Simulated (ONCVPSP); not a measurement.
# Tungsten: generating and testing an ONCV potential

Do these settings give a usable potential? It is generated, then checked for transferability, scattering, ghosts and hardness.

Method: ONCVPSP 4.0.1.1 (patched build), PBE, scalar-relativistic.

## 1. Settings

Typed settings, in words:

```json
{"element": "tungsten (W, Z = 74)", "type": "optimised norm-conserving Vanderbilt (ONCV)", "frozen core": "[Kr] 4d10", "valence charge": "28", "reference configuration": "4f14 5s2 5p6 5d4 6s2", "partial waves": "5s+6s: rc 1.90 bohr, ncon 4, nbas 9, qcut 7.8 1/bohr, 2 projectors; 5p: rc 1.50 bohr, ncon 4, nbas 9, qcut 8.3 1/bohr, 2 projectors, debl 0.7 Ha; 5d: rc 2.75 bohr, ncon 4, nbas 8, qcut 5 1/bohr, 2 projectors, debl 2.8 Ha; 4f: rc 0.70 bohr, ncon 4, nbas 8, qcut 25.9 1/bohr, local", "local potential": "the f channel", "core correction": "polynomial model core, fcfact 0.25"}
```

The nodes and maxima of the atom's own shells, from an earlier all-electron run, set the scale for the radii.

All-electron outer shells of the reference configuration (PBE, scalar-relativistic, ld1.x):

```
shell  level (eV)  outermost node (bohr)  outermost maximum (bohr)
   4d     -238.43                   0.22                      0.45
   5s      -79.07                   0.53                      0.96
   5p      -43.20                   0.57                      1.09
   4f      -33.21                      –                      0.43
   6s       -5.71                   1.28                      2.67
   5d       -4.48                   0.63                      1.49
   6p       -1.36                   1.54                      3.75
```

## 2. Generating the potential

W.dat

```
# ATOM AND REFERENCE CONFIGURATION
# atsym  z   nc   nv     iexc    psfile
  W 74.00    9    5        4      upf
#
#   n    l    f
    1    0    2.00
    2    0    2.00
    2    1    6.00
    3    0    2.00
    3    1    6.00
    3    2   10.00
    4    0    2.00
    4    1    6.00
    4    2   10.00
    4    3   14.00
    5    0    2.00
    5    1    6.00
    5    2    4.00
    6    0    2.00
#
# PSEUDOPOTENTIAL AND OPTIMIZATION
# lmax
    3
#
#   l,   rc,      ep,       ncon, nbas, qcut
    0    1.90    0.00    4    9    7.80
    1    1.50    0.00    4    9    8.30
    2    2.75    0.00    4    8    5.00
    3    0.70    0.00    4    8   25.90
#
# LOCAL POTENTIAL
# lloc, lpopt,  rc(5),   dvloc0
    3    5    0.70    0.00
#
# VANDERBILT-KLEINMAN-BYLANDER PROJECTORs
# l, nproj, debl
    0    2    1.90
    1    2    0.70
    2    2    2.80
    3    0    1.50
#
# MODEL CORE CHARGE
# icmod, fcfact, rcfact
    1    0.25    0.00
#
# LOG DERIVATIVE ANALYSIS
# epsh1, epsh2, depsh
   -4.00    5.00    0.02
#
# OUTPUT GRID
# rlmax, drl
    6.00    0.01
#
# TEST CONFIGURATIONS
# ncnf
    4
# nvcnf
#   n    l    f
    5
    4    3   14.00
    5    0    2.00
    5    1    6.00
    5    2    4.00
    6    0    1.00
#
    5
    4    3   14.00
    5    0    2.00
    5    1    6.00
    5    2    4.00
    6    0    0.00
#
    5
    4    3   14.00
    5    0    2.00
    5    1    6.00
    5    2    3.00
    6    0    0.00
#
    5
    4    3   13.00
    5    0    2.00
    5    1    6.00
    5    2    5.00
    6    0    1.00
#
```

Command:

```bash
oncvpsp.x < W.dat > W.out
```

What the program wrote to W.out (without the consistency checks and plot data):

```text
ONCVPSP  (Optimized Norm-Conservinng Vanderbilt PSeudopotential)
scalar-relativistic version 4.0.1.1, modified

#   n    l    f        energy (Ha)
    1    0    2.00    -2.5540165E+03
    2    0    2.00    -4.4081250E+02
    2    1    6.00    -3.8546869E+02
    3    0    2.00    -1.0152223E+02
    3    1    6.00    -8.5135760E+01
    3    2   10.00    -6.6302367E+01
    4    0    2.00    -2.0944040E+01
    4    1    6.00    -1.5570103E+01
    4    2   10.00    -8.7621447E+00
    4    3   14.00    -1.2203271E+00
    5    0    2.00    -2.9058909E+00
    5    1    6.00    -1.5876493E+00
    5    2    4.00    -1.6464925E-01
    6    0    2.00    -2.0995059E-01

Reference configufation results
  iterations    36
  all-electron total energy (Ha)   -1.61425134D+04

Begin loop to  construct optimized pseudo wave functions
and semi-local pseudopoentials for all angular momenta

Calculating optimized projector #   1

 for l=   0

    Fraction of norm inside rc  0.977627
    Optimizing pswf for qcut=   7.80 a_B^-1,  ecut=  30.41 Ha
    Residual kinetic energy error=  3.13D-08 Ha

    Energy error per electron        Cutoff
         Ha          eV             Ha
         0.01000     0.27211       13.26
         0.00100     0.02721       18.23
         0.00010     0.00272       21.88
         0.00001     0.00027       24.74

Calculating optimized projector #   2

 for l=   0

    Fraction of norm inside rc  0.097584
    Optimizing pswf for qcut=   7.80 a_B^-1,  ecut=  30.41 Ha
    Residual kinetic energy error=  8.43D-08 Ha

    Energy error per electron        Cutoff
         Ha          eV             Ha
         0.01000     0.27211       10.55
         0.00100     0.02721       17.01
         0.00010     0.00272       21.56
         0.00001     0.00027       24.88

WARNING wellstate: negative energy specified for n= 6 l=  1
WARNING scattering state with energy  0.25000000
WARNING will be used for the first projector

   Wellstate for l =  1  n =  6
     eigenvalue =   0.2500
     asymptotic potential =   0.7500
     half-point radius =  3.6518

Calculating optimized projector #   1

 for l=   1

    Fraction of norm inside rc  0.751345
    Optimizing pswf for qcut=   8.29 a_B^-1,  ecut=  34.35 Ha
    Residual kinetic energy error=  1.48D-05 Ha

    Energy error per electron        Cutoff
         Ha          eV             Ha
         0.01000     0.27211       18.97
         0.00100     0.02721       25.79
         0.00010     0.00272       30.48
         0.00001     0.00027       41.07

Calculating optimized projector #   2

 for l=   1

    Fraction of norm inside rc  0.076062
    Optimizing pswf for qcut=   8.29 a_B^-1,  ecut=  34.35 Ha
    Residual kinetic energy error=  7.69D-06 Ha

    Energy error per electron        Cutoff
         Ha          eV             Ha
         0.01000     0.27211        9.84
         0.00100     0.02721       23.57
         0.00010     0.00272       29.33
         0.00001     0.00027       34.25

   Wellstate for l =  2  n =  8
     eigenvalue =   2.6354
     asymptotic potential =   3.1354
     half-point radius =  4.8262

Calculating optimized projector #   1

 for l=   2

    Fraction of norm inside rc  0.803773
    Optimizing pswf for qcut=   5.00 a_B^-1,  ecut=  12.51 Ha
    Residual kinetic energy error=  1.67D-05 Ha

    Energy error per electron        Cutoff
         Ha          eV             Ha
         0.01000     0.27211        7.93
         0.00100     0.02721        9.85
         0.00010     0.00272       11.35
         0.00001     0.00027       15.10

Calculating optimized projector #   2

 for l=   2

    Fraction of norm inside rc  0.202978
    Optimizing pswf for qcut=   5.00 a_B^-1,  ecut=  12.51 Ha
    Residual kinetic energy error=  6.56D-04 Ha

    Energy error per electron        Cutoff
         Ha          eV             Ha
         0.01000     0.27211       10.07
         0.00100     0.02721       12.12
         0.00010     0.00272       25.73
         0.00001     0.00027       40.19

Calculating optimized projector #   1

 for l=   3

    Fraction of norm inside rc  0.702474
    Optimizing pswf for qcut=  25.89 a_B^-1,  ecut= 335.16 Ha
    Residual kinetic energy error=  2.34D-06 Ha

    Energy error per electron        Cutoff
         Ha          eV             Ha
         0.01000     0.27211      241.32
         0.00100     0.02721      274.35
         0.00010     0.00272      300.27
         0.00001     0.00027      320.17

Construct Vanderbilt / Kleinmman-Bylander projectors

B matrix Hermiticity error, ll=   0
   1   2    3.5651E-04

  Orthonormal projector coefficients  5.0223E+01  2.4611E+00

B matrix Hermiticity error, ll=   1
   1   2    2.6263E-04

  Orthonormal projector coefficients  3.2593E+01  1.5849E+00

B matrix Hermiticity error, ll=   2
   1   2    1.7182E-04

  Orthonormal projector coefficients  1.2417E+01 -1.0207E+00

Model core correction analysis
  based on d2Exc/dn_idn_j

d2excae - all-electron derivatives

   -2.513206D-02   -1.148810D-02   -8.033187D-03   -2.672951D-03
   -8.612973D-04
   -1.148794D-02   -2.864955D-02   -2.496496D-02   -1.053913D-02
   -1.563350D-03
   -8.033114D-03   -2.496552D-02   -2.512124D-02   -1.423432D-02
   -2.384955D-03
   -2.676735D-03   -1.055891D-02   -1.432646D-02   -1.612121D-02
   -7.347160D-03
   -8.709587D-04   -1.609409D-03   -2.624548D-03   -8.228463D-03
   -8.163389D-03

d2excps - pseudofunction derivatives with no core correction

   -4.839173D-02   -1.907895D-02   -1.015851D-02   -2.245337D-03
   -1.496416D-03
   -1.907895D-02   -2.672425D-02   -2.431779D-02   -9.470029D-03
   -1.523975D-03
   -1.015846D-02   -2.431826D-02   -2.601368D-02   -1.405586D-02
   -2.331401D-03
   -2.249120D-03   -9.489701D-03   -1.414792D-02   -1.732952D-02
   -7.497773D-03
   -1.506098D-03   -1.569973D-03   -2.570941D-03   -8.379171D-03
   -8.103498D-03

rms 2nd derivative error    5.198739E-03

Polynomial model core charge

d2excps - pseudofunction derivatives with core correction

   -3.315838D-02   -1.436188D-02   -8.542659D-03   -2.111014D-03
   -1.066216D-03
   -1.436179D-02   -2.375741D-02   -2.261325D-02   -9.278849D-03
   -1.290073D-03
   -8.542589D-03   -2.261369D-02   -2.494893D-02   -1.392816D-02
   -2.211824D-03
   -2.114794D-03   -9.298505D-03   -1.402019D-02   -1.731529D-02
   -7.484847D-03
   -1.075883D-03   -1.336047D-03   -2.451362D-03   -8.366241D-03
   -8.082349D-03

rms 2nd derivative error    2.211269E-03

Pseudoatom total energy -371.468467

Diagnostic tests using Vanderbilt-Kleinman-Bylander pseudopotentials
  1 or more projectors used as specified by nproj input data

   l    rcore       rmatch      e in        delta e   norm test  slope test

   0   1.9067855   1.9646796  -2.9058909   0.0000314   1.0008748   1.0008635
   0   1.9067855   1.9646796  -0.2099506   0.0000023   1.0000266   1.0000183

   1   1.5010066   1.5465804  -1.5876493  -0.0000107   1.0001565   1.0001768
   1   1.5010066   1.5465804   0.2500000   0.0000074   1.0004038   1.0004038

   2   2.7629730   2.8468628  -0.1646492  -0.0000006   1.0000371   1.0000404
   2   2.7629730   2.8468628   2.6353508   0.0000020   1.0000791   1.0000791

   3   0.7021648   0.7234840  -1.2203271   0.0001622   1.0000271   0.9999174

 Testing for bound ghosts
   n   l    E NL Schr. Eq   E Basis Diag.   E Cutoff

       0                      -56.636492     96.73  WARNING - GHOST(-)
       0                       -3.194876     96.73  WARNING - GHOST(-)
   1   0       -2.905860       -2.902707     96.73
   2   0       -0.209948       -0.185365     96.73

       1                      -34.947197    175.54  WARNING - GHOST(-)
   2   1       -1.587660       -1.587400    175.54

       2                      -17.836247     45.19  WARNING - GHOST(-)
   3   2       -0.164650       -0.164205     45.19

 Testing for highly-localized positive-energy ghosts
       l    <radius>/rc     E Basis Diag.   E Cutoff

Test configuration 0

   n   l     f        eae           eps        diff
   1   0  2.0000-2554.01648257
   2   0  2.0000 -440.81249975
   2   1  6.0000 -385.46869021
   3   0  2.0000 -101.52222840
   3   1  6.0000  -85.13576036
   3   2 10.0000  -66.30236720
   4   0  2.0000  -20.94403960
   4   1  6.0000  -15.57010256
   4   2 10.0000   -8.76214472
   4   3 14.0000   -1.22032709   -1.22016487    1.62D-04
   5   0  2.0000   -2.90589091   -2.90585954    3.14D-05
   5   1  6.0000   -1.58764932   -1.58766006   -1.07D-05
   5   2  4.0000   -0.16464925   -0.16464987   -6.24D-07
   6   0  2.0000   -0.20995059   -0.20994825    2.33D-06

    Total energies and differences
      AE_ref= -1.61425134D+04  AE_tst= -1.61425134D+04  dif=  0.00D+00
      PS_ref= -3.71468467D+02  PS_tst= -3.71468467D+02  dif=  2.27D-13
      PSP excitation error= -2.27D-13

Test configuration 1

   n   l     f        eae           eps        diff
   1   0  2.0000-2554.29339267
   2   0  2.0000 -441.08744223
   2   1  6.0000 -385.74369191
   3   0  2.0000 -101.79738334
   3   1  6.0000  -85.41091876
   3   2 10.0000  -66.57739252
   4   0  2.0000  -21.21929772
   4   1  6.0000  -15.84531711
   4   2 10.0000   -9.03722917
   4   3 14.0000   -1.49534176   -1.50042472   -5.08D-03
   5   0  2.0000   -3.18114191   -3.18300966   -1.87D-03
   5   1  6.0000   -1.86379527   -1.86457087   -7.76D-04
   5   2  4.0000   -0.43098130   -0.43131346   -3.32D-04
   6   0  1.0000   -0.44766545   -0.44777508   -1.10D-04

    Total energies and differences
      AE_ref= -1.61425134D+04  AE_tst= -1.61421869D+04  dif=  3.26D-01
      PS_ref= -3.71468467D+02  PS_tst= -3.71141865D+02  dif=  3.27D-01
      PSP excitation error= -1.39D-04

Test configuration 2

   n   l     f        eae           eps        diff
   1   0  2.0000-2554.61257383
   2   0  2.0000 -441.40399517
   2   1  6.0000 -386.06033646
   3   0  2.0000 -102.11383988
   3   1  6.0000  -85.72738216
   3   2 10.0000  -66.89373317
   4   0  2.0000  -21.53583630
   4   1  6.0000  -16.16181158
   4   2 10.0000   -9.35356450
   4   3 14.0000   -1.81143461   -1.82319974   -1.18D-02
   5   0  2.0000   -3.49679521   -3.50133609   -4.54D-03
   5   1  6.0000   -2.17922323   -2.18132345   -2.10D-03
   5   2  4.0000   -0.73062511   -0.73156267   -9.38D-04

    Total energies and differences
      AE_ref= -1.61425134D+04  AE_tst= -1.61416107D+04  dif=  9.03D-01
      PS_ref= -3.71468467D+02  PS_tst= -3.70565084D+02  dif=  9.03D-01
      PSP excitation error= -6.97D-04

Test configuration 3

   n   l     f        eae           eps        diff
   1   0  2.0000-2555.09139038
   2   0  2.0000 -441.88462466
   2   1  6.0000 -386.54100199
   3   0  2.0000 -102.59157382
   3   1  6.0000  -86.20512918
   3   2 10.0000  -67.37199265
   4   0  2.0000  -22.01305344
   4   1  6.0000  -16.63916079
   4   2 10.0000   -9.83111873
   4   3 14.0000   -2.28795387   -2.29008642   -2.13D-03
   5   0  2.0000   -3.96754052   -3.96794191   -4.01D-04
   5   1  6.0000   -2.63955155   -2.63936193    1.90D-04
   5   2  3.0000   -1.14320517   -1.14121121    1.99D-03

    Total energies and differences
      AE_ref= -1.61425134D+04  AE_tst= -1.61406779D+04  dif=  1.84D+00
      PS_ref= -3.71468467D+02  PS_tst= -3.69632401D+02  dif=  1.84D+00
      PSP excitation error= -6.01D-04

Test configuration 4

   n   l     f        eae           eps        diff
   1   0  2.0000-2554.65039050
   2   0  2.0000 -441.47492719
   2   1  6.0000 -386.12662729
   3   0  2.0000 -102.23656027
   3   1  6.0000  -85.84919943
   3   2 10.0000  -67.01093925
   4   0  2.0000  -21.61730103
   4   1  6.0000  -16.23071790
   4   2 10.0000   -9.40713913
   4   3 13.0000   -1.83278110   -1.90758141   -7.48D-02
   5   0  2.0000   -3.33550736   -3.37642612   -4.09D-02
   5   1  6.0000   -1.97976941   -1.99199728   -1.22D-02
   5   2  5.0000   -0.47808006   -0.47378256    4.30D-03
   6   0  1.0000   -0.45896348   -0.46425943   -5.30D-03

    Total energies and differences
      AE_ref= -1.61425134D+04  AE_tst= -1.61409767D+04  dif=  1.54D+00
      PS_ref= -3.71468467D+02  PS_tst= -3.69891354D+02  dif=  1.58D+00
      PSP excitation error= -4.04D-02
```

It took 7.5 s on 1 thread of Neoverse-N1, shared host.

The projector energies used in the p channel were -1.588, 0.250 Ha; the program set a typed value aside.

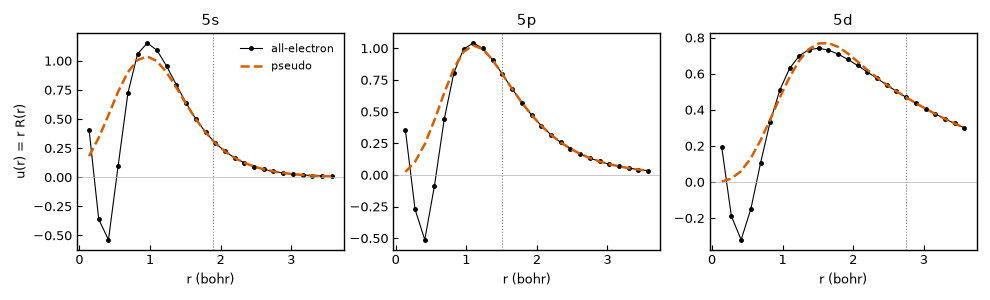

All-electron and pseudo partial waves (5s, 5p, 5d), with the matching radii dotted. The curves join 26 sampled radii, too few to resolve the innermost nodes.

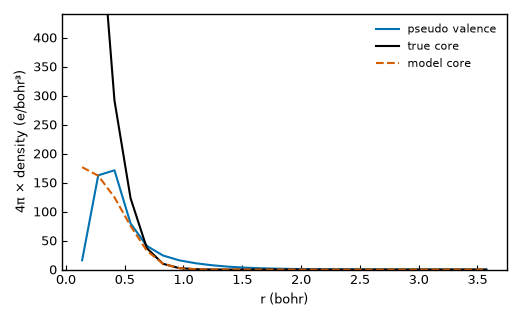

Valence density, true core and model core. The true core is left out near the nucleus, where the program caps it.

## 3. Transferability, from the output's test configurations

The tests as a table, with energies relative to 4f14 5s2 5p6 5d4 6s2.

| valence configuration | charge | ΔE all-electron (eV) | error AE − PS (meV) |
| --- | --- | --- | --- |
| 4f14 5s2 5p6 5d4 6s1 | +1 | 8.884 | -3.8 |
| 4f14 5s2 5p6 5d4 6s0 | +2 | 24.563 | -19 |
| 4f14 5s2 5p6 5d3 6s0 | +3 | 49.946 | -16 |
| 4f13 5s2 5p6 5d5 6s1 | +1 | 41.816 | -1099 |

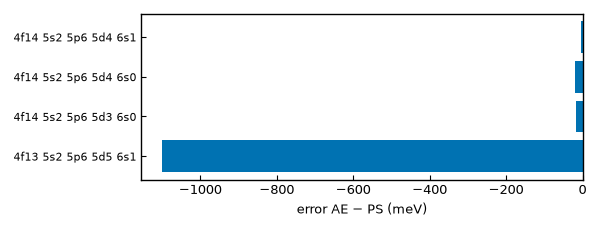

Error of the potential in each test configuration.

## 4. Does it scatter like the atom?

Taken from the files of the generation run. The phase is arctan(r·R′/R) of the radial function R, unwrapped, with energies in Ha. A pole is an energy at which the radial function vanishes at the test radius. The pseudo phase is shifted by a multiple of π to meet the all-electron one at the reference energy. Levels narrower than the energy grid can be missing from the poles. The last column is the largest difference on the grid between −0.5 and +0.5 Ha.

| channel | radius (bohr) | reference (Ha) | poles AE | poles PS | window around the reference with phases within 0.05 rad (Ha) | largest difference near zero (rad) |
| --- | --- | --- | --- | --- | --- | --- |
| s | 1.93 | -0.21 | -2.72, 4.20 | -3.21, -2.72, 4.22 | above -3.1 | 0.000 |
| p | 1.52 | -1.59 | 0.05 | 0.05 | below 4.6 | 0.000 |
| d | 2.80 | -0.16 | 0.07, 2.83 | 0.07, 2.83 | below 1.0 | 0.004 |
| f | 0.71 | -1.22 | 3.27 | 3.62 | the whole range | 0.004 |

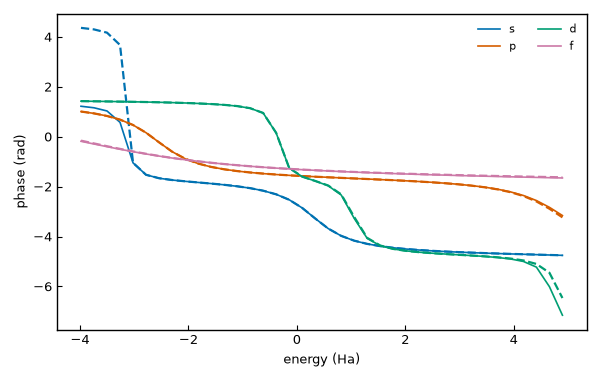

All-electron (solid) and pseudo (dashed) phases against energy.

## 5. Plane-wave cutoff and ghosts

From the same output: the cutoffs (Ha) at which the residual kinetic energy of the hardest occupied pseudo-wave falls to 1 and 0.1 mHa per electron are 274 Ha and 300 Ha.

The program's own ghost test: GHOST(-) flagged for s at -1541.2 eV, s at -86.9 eV, p at -951.0 eV, d at -485.3 eV; no localised positive-energy state flagged.

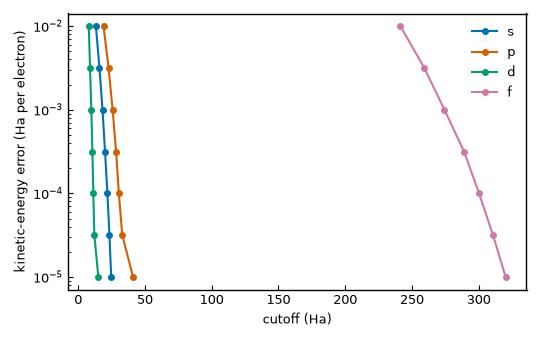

Convergence profile of the first projector's wave in each channel.

## 6. What came out

| quantity | value |
| --- | --- |
| cutoffs for 1 and 0.1 mHa per electron, occupied waves | 274 Ha and 300 Ha |
| bound ghosts | s at -1541.16 eV, s at -86.94 eV, p at -950.96 eV, d at -485.35 eV |
| GHOST(+) flags | none at low energy |
| largest test error (AE − PS) | -1099 meV, for 4f13 5s2 5p6 5d5 6s1 |
| largest phase difference near zero energy, channels read | 0.004 rad |
| rms error of d²Exc/dn², without and with the model core | 5.20 and 2.21 mHa |
| projector energies reset by the program | p: -1.588, 0.250 Ha |

A bound ghost (s, p, d) makes it unfit for use: electrons can fall into a state that the atom doesn't have. The worst unpolarised test, 4f13 5s2 5p6 5d5 6s1, is off by 1099 meV on 41.8 eV; by total energies transferability rates as poor. The potential is very hard: the looser tolerance needs 274 Ha. At the looser tolerance the 4f wave is the slowest; 5p needs 26 Ha. Near zero energy the phases of the channels with partial waves agree within 0.004 rad. The pseudo curves have a pole with no partner nearby in the atom's: s at -3.21 Ha. These are tests on the free atom; a crystal test is still owed.
